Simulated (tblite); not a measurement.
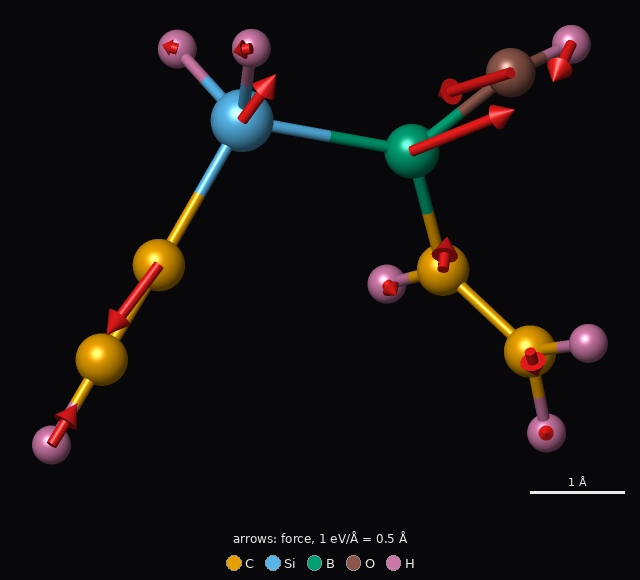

Starting geometry of C4H7BOSi with the computed forces as red arrows. A ball-and-stick model, seen at a tilt.

Method: GFN2-xTB geometry optimisation, gas phase (tblite 0.8.0). 

### Is this structure relaxed? If not, where do the atoms go?

It isn't relaxed: the largest force vector, on the B atom, is 2.71 eV/Å. The final displacements have little in common with the starting forces (cosine between the two patterns 0.23). An H atom moves most after the best rigid fit: 0.70 Å. By element the largest moves are H 0.70 Å, C 0.33 Å, O 0.15 Å, B 0.10 Å, Si 0.08 Å. Near-neighbour distances that change, for instance: B–O 1.470 → 1.339 Å, C–Si 1.819 → 1.860 Å, B–Si 1.943 → 1.976 Å, C–H 1.084 → 1.053 Å. Among the angles between lasting bonds that change: B–Si–H 106.4° → 116.2°, C–Si–H 109.8° → 104.1°, B–Si–H 108.7° → 113.8°. Among other motions, groups turn about B–O by about 50°, B–C by about 20°. After 112 geometry steps the energy has fallen by 69.4 kJ/mol.

Time and hardware: the GFN2-xTB geometry optimisation behind this (14 atoms in its input) took 1.1 s of wall time on one thread of Arm Neoverse N1, with a peak memory of 0.18 GiB. The host was shared, so the time is rough.
